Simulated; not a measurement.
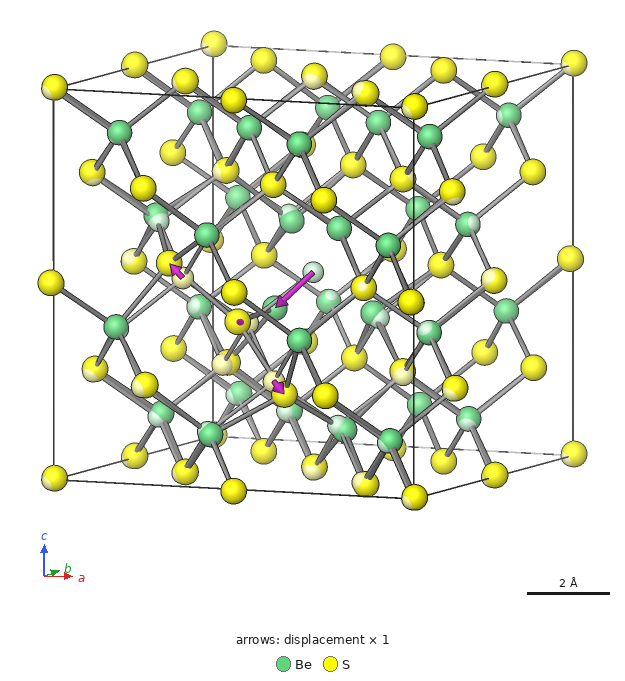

A relaxation of a defect cell of composition Be32S32. The starting structure is drawn faded, the final one solid; purple arrows show the displacements, at their true length.

The picture is a ball-and-stick view of the cell of the calculation (origin shifted), seen slightly off an axis.

All numbers below come from DFT, PBEsol, PAW, plane waves. (plane-wave cutoff 420 eV; k-point mesh 1 × 1 × 1; mesh shifted by (0.25, 0.25, 0.25); no spin polarisation; atoms relaxed in a fixed cell; force threshold 0.03 eV/Å; at most 80 steps)

What did the optimiser do to the structure, and how much energy did it gain?

Answer. After 13 accepted moves (14 points after the start) the energy has fallen by 4.289 eV per cell of the calculation. Largest force component: 2.6 eV/Å at the start, 0.013 eV/Å at the end. The line search rejected the trial step at point 11 of the run. The largest move is that of a Be atom, 1.32 Å along [−3 −1 −3]. By element the largest moves are Be 1.32 Å, S 0.99 Å. The lattice vectors keep their values. Among the contacts that change: Be–S 3.415 → 2.109 Å, S–S 2.116 → 3.057 Å, S–S 2.075 → 2.226 Å, S–S 2.108 → 2.227 Å. New bonds form: Be–S (3.42 → 2.11 Å). Bonds break: S–S (2.12 → 3.06 Å). Among the angles between lasting bonds that change: S–S–S 111.4° → 159.6°, Be–S–S 109.2° → 78.6°, Be–S–S 106.9° → 78.6°. Cost: 33 s on 8 threads of Intel(R) Xeon(R) 6975P-C, peak memory 1.4 GiB.
